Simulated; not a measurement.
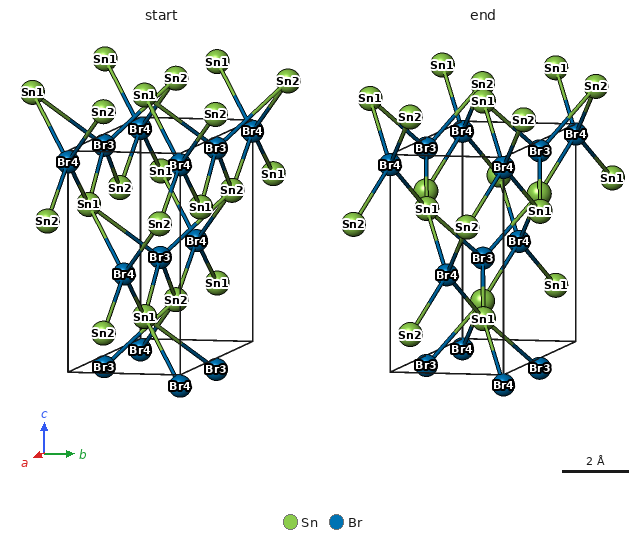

The structure of crystalline SnBr (a generated structure, set up in Ama2) before (left) and after (right) a relaxation, at one scale.

The picture is a ball-and-stick view of the conventional cell (2 times the calculation's cell), seen slightly off an axis. Lengths and directions refer to the drawn axes.

Level of theory: DFT PBE, scalar-relativistic, plane waves, PAW. Settings: plane-wave cutoff 420 eV; k-point mesh 6 × 14 × 14; occupations fermi dirac; smearing width 0.15 eV; no spin polarisation; cell and atoms relaxed; force threshold 0.001 eV/Å; at most 60 steps.

### Describe what moved and what it gained.

The run was cut off at its time limit before the relaxation converged, so the last structure is only a point on the way. Over 17 geometry steps the energy falls by 0.2 meV per atom. The largest force component goes from 0.0054 to 0.00072 eV/Å. Pressure: 0.06 GPa at the start and 0.01 GPa at the end. The largest moves relative to the cell, 0.50 Å, are those of Sn1 and Sn2. Sn1 goes along +b. By element the largest moves are Sn 0.50 Å, Br 0.03 Å. Cell: a 9.888 → 9.861 Å (−0.3 %), b 3.516 → 3.554 Å (+1.1 %), c 6.803 → 6.682 Å (−1.8 %). Volume −1.0 %. Near-neighbour distances that change, for instance: Sn1–Br3 3.511 → 3.252 Å, Sn1–Br3 (another image) 2.923 → 2.990 Å. Among the angles between lasting bonds that change: Br3–Sn1–Br4 115.5° → 111.0°. The space group stays Ama2 (No. 40). The run took 24 min on 1 thread of Arm Neoverse V2 (shared host), peak memory 0.83 GiB.
